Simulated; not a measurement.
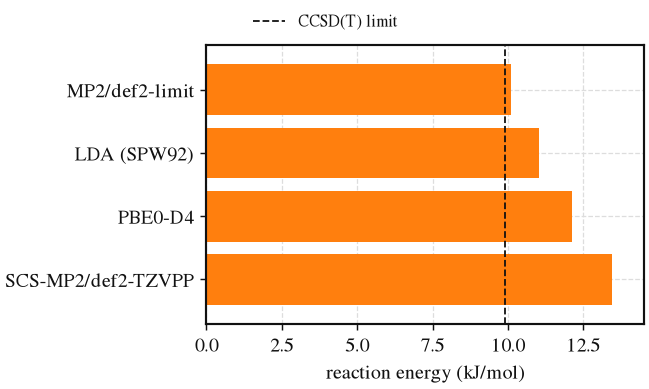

Electronic reaction energy of CdSiH₄O₂ ([OH][Cd][O][SiH3]) + GaHOF₂ ([OH][Ga]([F])[F]) → GaSiH₃OF₂ ([F][Ga]([F])[O][SiH3]) + CdH₂O₂ ([OH][Cd][OH]) (SMILES in brackets) at several levels (functionals in def2-TZVPP unless a basis is named), isolated molecules at PBE0-D4 triple-zeta geometries, minima by their frequencies, no zero-point or thermal terms. The line is frozen-core CCSD(T) at the basis limit (MP2 extrapolated from triple and quadruple zeta, plus CCSD(T) less MP2 in a smaller set). The distance of SCS-MP2/def2-TZVPP to the limit includes basis error. Core potentials past Kr.

### Which level comes closest to the line (CCSD(T) limit), and which misses most?

Closest MP2/def2-limit (10.1 kJ/mol), against 9.9 kJ/mol; farthest SCS-MP2/def2-TZVPP (13.4 kJ/mol).

### Give the values.

| level | kJ/mol | less CCSD(T) limit |
| --- | --- | --- |
| MP2/def2-limit | 10.1 | 0.2 |
| LDA (SPW92) | 11.0 | 1.1 |
| PBE0-D4 | 12.1 | 2.2 |
| SCS-MP2/def2-TZVPP | 13.4 | 3.5 |
| CCSD(T) limit | 9.9 | 0.0 |

Caveats: no scalar relativity up to krypton; outer-core shells are correlated without core-valence functions, which makes the correlated values less sure; one conformer of each flexible molecule.
